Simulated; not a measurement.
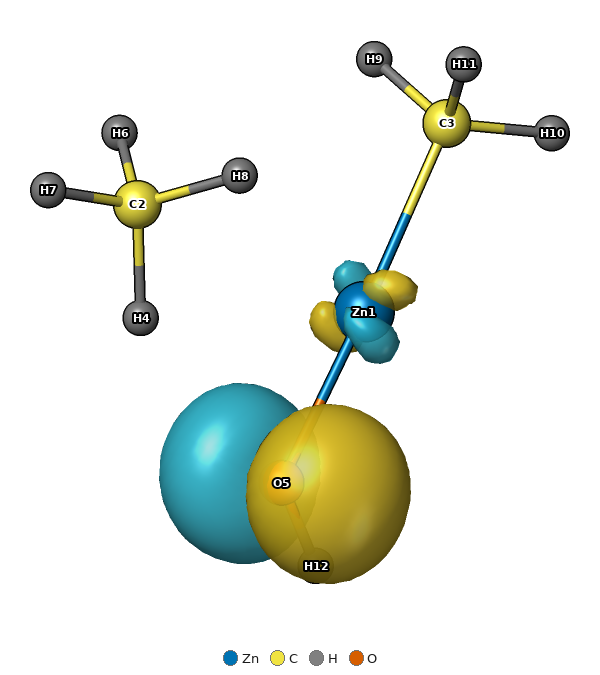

Figure. CH$_{4}$OZn···CH$_{4}$. The HOMO at ±0.2 Å⁻³ᐟ² (yellow and cyan are the two phases), seen at an oblique angle.

The product side of a reaction path; geometry: PBE0-D4/def2-TZVP.

Theory: RKS PBE0-D4/def2-TZVPP.

Input

```
crystal:
  periodic: [false, false, false]
  atoms:
    - {symbol: Zn, position_ang: [-0.756937, -0.256749, -1.057471]}
    - {symbol: C, position_ang: [0.901565, 1.297002, 1.295067]}
    - {symbol: C, position_ang: [-0.305405, -2.037450, -0.497335]}
    - {symbol: H, position_ang: [0.368373, 1.852383, 0.521974]}
    - {symbol: O, position_ang: [-1.128917, 1.427033, -1.514680]}
    - {symbol: H, position_ang: [1.601639, 0.594343, 0.840629]}
    - {symbol: H, position_ang: [1.458745, 1.996027, 1.918664]}
    - {symbol: H, position_ang: [0.192355, 0.751871, 1.919019]}
    - {symbol: H, position_ang: [0.703247, -2.298667, -0.824432]}
    - {symbol: H, position_ang: [-1.000569, -2.769018, -0.914009]}
    - {symbol: H, position_ang: [-0.342169, -2.110682, 0.591670]}
    - {symbol: H, position_ang: [-1.691930, 1.553906, -2.279096]}
basis:
  gaussian: {orbitals: def2-TZVPP}
hamiltonian: {xc: pbe0, dispersion: d4}
output: {orbitals: {seedname: orbitals}}
```

Run with:

```sh
dft run in.yaml --threads 8 --pin off --events-out ev --progress --plain --max-ram 19148MiB
```

### Where does this orbital lie, and at what energy?

It lies mainly on O5 (about 80 %) and Zn1 (about 10 %); largely a lone pair of O5. Its energy is −7.97 eV.

Cost: the PBE0-D4/def2-TZVPP run behind this (12 atoms in its input) took 1.9 s of wall time on 8 threads of Arm Neoverse V1. The host was shared, so the time is rough. The program was a development build.
